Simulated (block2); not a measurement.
# AsH2 (SMILES [AsH2]): DMRG/STO-3G

Aim: the energy change on altering one bond length of AsH2 at DMRG/STO-3G, from 2 runs. 

The calculation is run with block2 0.5.4.

3 further runs of the same task are left out: 1 that didn't finish, 2 set aside as unsound or not needed.

## Step 1: Starting point

AsH2: 3 atoms, total charge 0, spin state doublet. As SMILES, `[AsH2]`. The shape comes from GFN2-xTB, which is rough for such elements, and wasn't checked as a minimum.

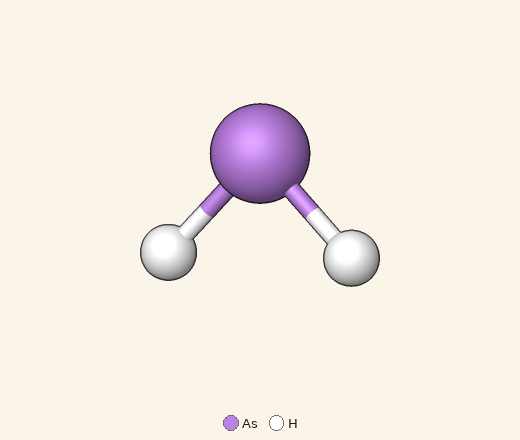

The structure, seen from a chosen angle (arsenic purple, hydrogen white).

## Step 2: The energy at DMRG/STO-3G

prepare.py reads:

```python
from pyscf import ao2mo, cc, dft, gto, mcscf, mp, scf
from pyscf.tools import fcidump

geom = "mol.xyz"
mol = gto.M(
    atom=geom,
    basis="sto-3g",
    spin=1,
    verbose=3,
    max_memory=2000,
)
print("basis functions: %d" % (mol.nao))
mf = scf.ROHF(mol)
mf.conv_tol = 1e-10
mf.max_cycle = 200
mf.kernel()
if not mf.converged:
    mf = mf.newton().run(mf.mo_coeff, mf.mo_occ)
print(f"E(SCF): {mf.e_tot:.10f}")
# MP2, CCSD and CCSD(T) with the same frozen core
ref = scf.UHF(mol).run(mf.make_rdm1(), conv_tol=1e-10)
pt = mp.MP2(ref, frozen=9).run()
mycc = cc.CCSD(ref, frozen=9)
mycc.max_cycle = 150
mycc.kernel()
print("E(MP2): %.10f" % (pt.e_tot))
if mycc.converged:
    print(f"E(CCSD): {mycc.e_tot:.10f}")
    print(f"CCSD(T) total energy: {mycc.e_tot + mycc.ccsd_t():.10f}")
# a few density functionals on the same geometry and basis
ks = dft.UKS(mol, xc="bhandhlyp").set(conv_tol=1e-9, verbose=3).run(mf.make_rdm1())
if ks.converged:
    print("E(BHLYP): %.8f" % (ks.e_tot))
ks = dft.UKS(mol, xc="blyp").set(conv_tol=1e-9, verbose=3).run(mf.make_rdm1())
if ks.converged:
    print(f"E(BLYP): {ks.e_tot:.8f}")
ks = dft.UKS(mol, xc="lda,vwn5").set(conv_tol=1e-9, verbose=3).run(mf.make_rdm1())
if ks.converged:
    print("E(SVWN5): %.8f" % (ks.e_tot))
ks = dft.UKS(mol, xc="hse06").set(conv_tol=1e-9, verbose=3).run(mf.make_rdm1())
if ks.converged:
    print("E(HSE06): %.8f" % (ks.e_tot))
# natural orbitals of MP2 give a compact matrix product state
occ_no, mo = mcscf.addons.make_natural_orbitals(mp.MP2(mf.to_uhf(), frozen=9).run())
mf.mo_coeff = mo
# FCIDUMP for the DMRG program
cas = mcscf.CASCI(mf, 11, 17)
h1, ecore = cas.get_h1eff()
fcidump.from_integrals("FCIDUMP", h1, cas.get_h2eff(), 11, 17, nuc=ecore, ms=1)
# exact diagonalisation in the same space
ci = mcscf.CASCI(mf, 11, (9, 8))
ci.fix_spin_(ss=0.75)
ci.fcisolver.conv_tol = 1e-10
ci.fcisolver.max_cycle = 200
ci.kernel()
print(f"FCI energy: {ci.e_tot:.10f}")
```

dmrg.conf reads:

```
sym c1
orbitals FCIDUMP
nelec 17
spin 1
irrep 1
schedule
0 50 1E-09 1E-04
3 100 1E-09 1E-05
7 100 1E-10 0.0
end
maxiter 13
sweep_tol 1E-07
fiedler
mem 1g
num_thrds 1
prefix ./tmp
outputlevel 1
```

Launch:

```console
$ python prepare.py && block2main dmrg.conf
```

The program printed:

```text
$ python prepare.py
[... 1 line left out ...]
converged SCF energy = -2210.40917894938
[... 8 lines left out ...]
CCSD(T) total energy: -2210.4517094150
[... 2 lines left out ...]
converged SCF energy = -2211.61780619164  <S^2> = 0.75132577  2S+1 = 2.0013253
[... 3 lines left out ...]
converged SCF energy = -2211.51703066461  <S^2> = 0.75222589  2S+1 = 2.0022247
[... 37 lines left out ...]
integral sym error =            0
[... 21 lines left out ...]
Sweep =    2 | Direction =  forward | Bond dimension =   50 | Noise =  1.00e-04 | Dav threshold =  1.00e-09
Time elapsed =      0.980 | E =   -2210.4517268344 | DE = -8.10e-13 | DW = 5.81691e-07

Sweep =    3 | Direction = backward | Bond dimension =  100 | Noise =  1.00e-05 | Dav threshold =  1.00e-09
Time elapsed =      1.304 | E =   -2210.4517268359 | DE = -1.55e-09 | DW = 2.21427e-11

Sweep =    4 | Direction =  forward | Bond dimension =  100 | Noise =  1.00e-05 | Dav threshold =  1.00e-09
Time elapsed =      1.709 | E =   -2210.4517268543 | DE = -1.83e-08 | DW = 7.25603e-10

Sweep =    5 | Direction = backward | Bond dimension =  100 | Noise =  1.00e-05 | Dav threshold =  1.00e-09
Time elapsed =      2.053 | E =   -2210.4517268562 | DE = -1.89e-09 | DW = 2.08354e-11

Sweep =    6 | Direction =  forward | Bond dimension =  100 | Noise =  1.00e-05 | Dav threshold =  1.00e-09
Time elapsed =      2.504 | E =   -2210.4517268561 | DE = 1.61e-11 | DW = 8.42230e-10

Sweep =    7 | Direction = backward | Bond dimension =  100 | Noise =  0.00e+00 | Dav threshold =  1.00e-10
Time elapsed =      2.808 | E =   -2210.4517268560 | DE = 1.80e-10 | DW = 2.87701e-14

Final canonical form =  CRRRRRRRRRR 0
DMRG Energy = -2210.451726855962079
```

Wall time 14 s (1 thread of Intel Xeon at 2.50GHz (Skylake/Cascade Lake), shared host); peak memory 0.19 GiB.

## Step 3: The distorted shape: the energy at DMRG/STO-3G

prepare.py reads:

```python
from pyscf import ao2mo, cc, dft, gto, mcscf, mp, scf
from pyscf.tools import fcidump

geom = """
As    -3.88241776    -0.33279022    -2.20527259
H      1.27240929     1.43509581     0.85818132
H     -3.01342720    -3.03092228    -1.99485159
"""
mol = gto.M(
    atom=geom,
    basis="sto-3g",
    unit="bohr",
    spin=1,
    verbose=4,
    max_memory=2000,
)
print("nao = %d" % (mol.nao))
mf = scf.ROHF(mol)
mf.conv_tol = 1e-10
mf.max_cycle = 200
mf.kernel()
if not mf.converged:
    mf = mf.newton().run(mf.mo_coeff, mf.mo_occ)
print("SCF energy = %.10f" % (mf.e_tot))
ref = scf.UHF(mol).run(mf.make_rdm1(), conv_tol=1e-10)
pt = mp.MP2(ref, frozen=9).run()
mycc = cc.CCSD(ref, frozen=9)
mycc.max_cycle = 150
mycc.kernel()
print(f"E(MP2) = {pt.e_tot:.10f}")
if mycc.converged:
    print(f"CCSD total energy = {mycc.e_tot:.10f}")
    print(f"E(CCSD(T)) = {mycc.e_tot + mycc.ccsd_t():.10f}")
ks = dft.UKS(mol, xc="bhandhlyp").set(conv_tol=1e-9, verbose=3).run(mf.make_rdm1())
if ks.converged:
    print(f"E(BHLYP) = {ks.e_tot:.8f}")
ks = dft.UKS(mol, xc="blyp").set(conv_tol=1e-9, verbose=3).run(mf.make_rdm1())
if ks.converged:
    print("E(BLYP) = %.8f" % (ks.e_tot))
ks = dft.UKS(mol, xc="lda,vwn5").set(conv_tol=1e-9, verbose=3).run(mf.make_rdm1())
if ks.converged:
    print("E(SVWN5) = %.8f" % (ks.e_tot))
ks = dft.UKS(mol, xc="hse06").set(conv_tol=1e-9, verbose=3).run(mf.make_rdm1())
if ks.converged:
    print(f"E(HSE06) = {ks.e_tot:.8f}")
occ_no, mo = mcscf.addons.make_natural_orbitals(mp.MP2(mf.to_uhf(), frozen=9).run())
mf.mo_coeff = mo
cas = mcscf.CASCI(mf, 11, 17)
h1, ecore = cas.get_h1eff()
fcidump.from_integrals("FCIDUMP", h1, cas.get_h2eff(), 11, 17, nuc=ecore, ms=1)
ci = mcscf.CASCI(mf, 11, (9, 8))
ci.fix_spin_(ss=0.75)
ci.fcisolver.conv_tol = 1e-10
ci.fcisolver.max_cycle = 200
ci.kernel()
print("E(FCI) = %.10f" % (ci.e_tot))
```

dmrg.conf reads:

```
sym c1
orbitals FCIDUMP
nelec 17
spin 1
irrep 1
occ 2 2 2 2 2 2 2 2 1 0 0
cbias 0.2
schedule
0 12 1E-08 1E-03
4 25 1E-08 1E-04
8 50 1E-08 1E-04
11 100 1E-08 1E-05
15 100 1E-09 0.0
end
maxiter 21
sweep_tol 1E-06
fiedler
mem 2g
num_thrds 1
prefix ./tmp
outputlevel 1
```

Launch:

```console
$ python prepare.py && block2main dmrg.conf
```

The program printed:

```text
$ python prepare.py

[INPUT] verbose = 4
[INPUT] num. atoms = 3
[INPUT] num. electrons = 35
[INPUT] charge = 0
[INPUT] spin (= nelec alpha-beta = 2S) = 1
[INPUT] symmetry False subgroup None
[INPUT] Mole.unit = bohr
[INPUT] Symbol           X                Y                Z      unit          X                Y                Z       unit  Magmom
[INPUT]  1 As    -2.054487001863  -0.176105000441  -1.166979998495 AA   -3.882417760000  -0.332790220000  -2.205272590000 Bohr   0.0
[INPUT]  2 H      0.673329999231   0.759419998139   0.454129997381 AA    1.272409290000   1.435095810000   0.858181320000 Bohr   0.0
[INPUT]  3 H     -1.594637001006  -1.603894998646  -1.055630000596 AA   -3.013427200000  -3.030922280000  -1.994851590000 Bohr   0.0

[... 50 lines left out ...]
converged SCF energy = -2210.09944308674
[... 69 lines left out ...]
converged SCF energy = -2210.09993771348  <S^2> = 0.75488736  2S+1 = 2.0048814
[... 54 lines left out ...]
UCCSD converged
[... 14 lines left out ...]
converged SCF energy = -2211.56214504081  <S^2> = 0.75259438  2S+1 = 2.0025927
[... 21 lines left out ...]
converged SCF energy = -2208.01609474146  <S^2> = 1.6945677  2S+1 = 2.7889552
[... 26 lines left out ...]
sorting_mo_energy = False
[... 53 lines left out ...]
integral sym error =            0
[... 45 lines left out ...]
Sweep =   10 | Direction =  forward | Bond dimension =   50 | Noise =  1.00e-04 | Dav threshold =  1.00e-08
Time elapsed =      2.483 | E =   -2210.3185994659 | DE = -1.24e-09 | DW = 2.56525e-07

Sweep =   11 | Direction = backward | Bond dimension =  100 | Noise =  1.00e-05 | Dav threshold =  1.00e-08
Time elapsed =      2.756 | E =   -2210.3185994670 | DE = -1.05e-09 | DW = 2.70777e-12

Sweep =   12 | Direction =  forward | Bond dimension =  100 | Noise =  1.00e-05 | Dav threshold =  1.00e-08
Time elapsed =      3.200 | E =   -2210.3185994670 | DE = -1.42e-14 | DW = 1.38596e-10

Sweep =   13 | Direction = backward | Bond dimension =  100 | Noise =  1.00e-05 | Dav threshold =  1.00e-08
Time elapsed =      3.647 | E =   -2210.3185994668 | DE = 1.77e-10 | DW = 3.20260e-12

Sweep =   14 | Direction =  forward | Bond dimension =  100 | Noise =  1.00e-05 | Dav threshold =  1.00e-08
Time elapsed =      4.101 | E =   -2210.3185994668 | DE = 0.00e+00 | DW = 8.92514e-11

Sweep =   15 | Direction = backward | Bond dimension =  100 | Noise =  0.00e+00 | Dav threshold =  1.00e-09
Time elapsed =      4.439 | E =   -2210.3185994698 | DE = -3.00e-09 | DW = 4.96623e-14

Final canonical form =  CRRRRRRRRRR 0
DMRG Energy = -2210.318599469821947
```

Wall time 28 s (1 thread of Intel Xeon at 2.50GHz (Skylake/Cascade Lake), shared host); peak memory 0.19 GiB.

## Step 4: Summary of results

Level: DMRG/STO-3G, 9 core orbitals frozen.

```
                                                          quantity           value
                                  run 1, DMRG/STO-3G: total energy  -2210.45173 Eh
                                     distorted shape: total energy  -2210.31860 Eh
energy change with the As1–H2 bond stretched from 1.504 to 3.308 Å        3.623 eV
```

**Reading.** With the As1–H2 bond stretched from 1.504 to 3.308 Å the energy rises by 3.62 eV (84 kcal/mol). The first shape isn't relaxed at this level, so the change isn't measured from a minimum. The minimal basis adds a large error of its own.
